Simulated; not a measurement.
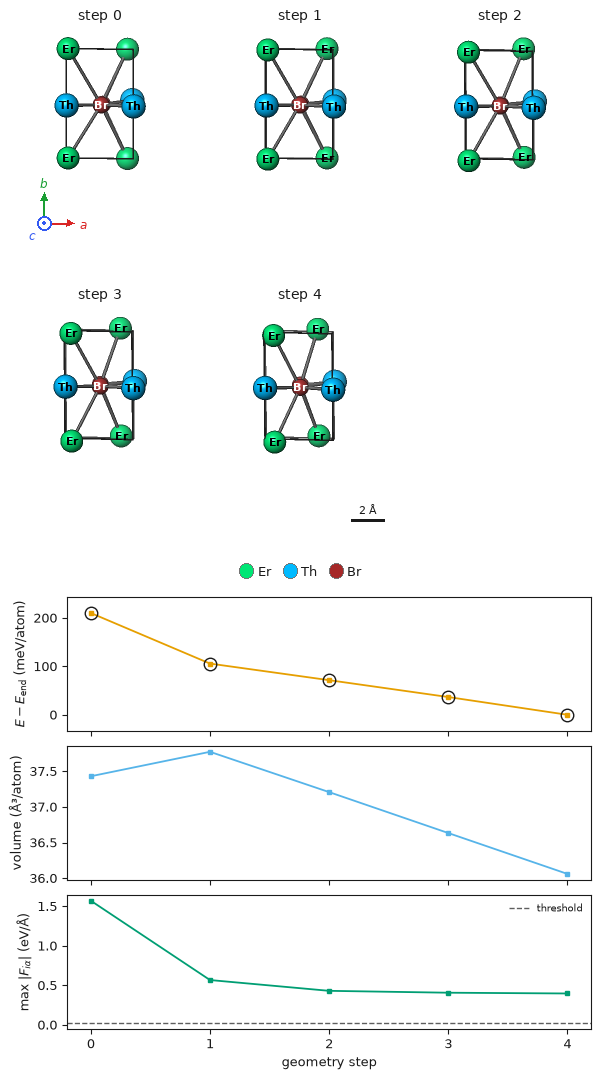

Frames of a relaxation of a crystal of ErThBr (a generated structure, set up in P1) (coarse preliminary run), marked on the history of the run. Style: ball-and-stick. Shown: the cell of the calculation, along the c axis.

Theory: DFT PBE, scalar-relativistic, plane waves, PAW; 4f electrons in the core of a trivalent norm-conserving potential. Set-up: plane-wave cutoff 770 eV; k-point mesh 6 × 4 × 4; occupations gaussian; smearing width 0.2 eV; no spin polarisation; cell and atoms relaxed; force threshold 0.025 eV/Å; at most 60 steps.

Question: What happens along the run?

Answer: The run was cut off at its time limit before the relaxation converged, so the last structure is only a point on the way. An Er atom moves most relative to the cell: 0.62 Å roughly along [−3 1 −1]. By element the largest moves are Er 0.62 Å, Br 0.28 Å, Th 0.21 Å. Cell: a 4.150 → 4.215 Å (+1.5 %), b 6.780 → 6.613 Å (−2.5 %), c 7.984 → 7.776 Å (−2.6 %), α 90.9° → 92.6°, β 89.1° → 90.2°, γ 90.8° → 92.1°. Volume −3.7 %. Some distances before and after: Br–Er 4.370 → 4.987 Å, Br–Er 4.276 → 3.742 Å, Br–Er 4.381 → 3.876 Å, Br–Th 3.243 → 2.848 Å. Among the angles between lasting bonds that change: Br–Th–Br 95.7° → 84.0°, Br–Th–Br 83.3° → 94.7°, Th–Br–Th 83.3° → 94.7°. The space group stays P1 (No. 1). Over 4 geometry steps the energy falls by 210 meV per atom. Largest force component: 1.6 eV/Å at the start, 0.4 eV/Å at the end. Pressure: 1.38 GPa at the start and −0.49 GPa at the end. Cost: 9.3 min on 1 thread of Arm Neoverse V2 (shared host), peak memory 1.2 GiB. From step 0 to 1: a Br atom moves most (0.20 Å), volume +0.9 %, energy −104 meV per atom. From step 1 to 2: an Er atom moves most (0.20 Å), volume −1.5 %, energy −34.2 meV per atom. From step 2 to 3: Er atoms move most (0.20 Å), volume −1.5 %, energy −34.8 meV per atom. From step 3 to 4: an Er atom moves most (0.20 Å), volume −1.6 %, energy −36.6 meV per atom.

```json
{"step": "0", "E − E(0), meV/atom": "0.00", "largest force component, eV/Å": "1.5695", "pressure, GPa": "1.38", "volume, Å³/atom": "37.430"}
{"step": "1", "E − E(0), meV/atom": "-104.35", "largest force component, eV/Å": "0.5667", "pressure, GPa": "-0.66", "volume, Å³/atom": "37.772"}
{"step": "2", "E − E(0), meV/atom": "-138.57", "largest force component, eV/Å": "0.4302", "pressure, GPa": "-0.56", "volume, Å³/atom": "37.207"}
{"step": "3", "E − E(0), meV/atom": "-173.37", "largest force component, eV/Å": "0.4064", "pressure, GPa": "-0.47", "volume, Å³/atom": "36.633"}
{"step": "4", "E − E(0), meV/atom": "-210.00", "largest force component, eV/Å": "0.3967", "pressure, GPa": "-0.49", "volume, Å³/atom": "36.060"}
```
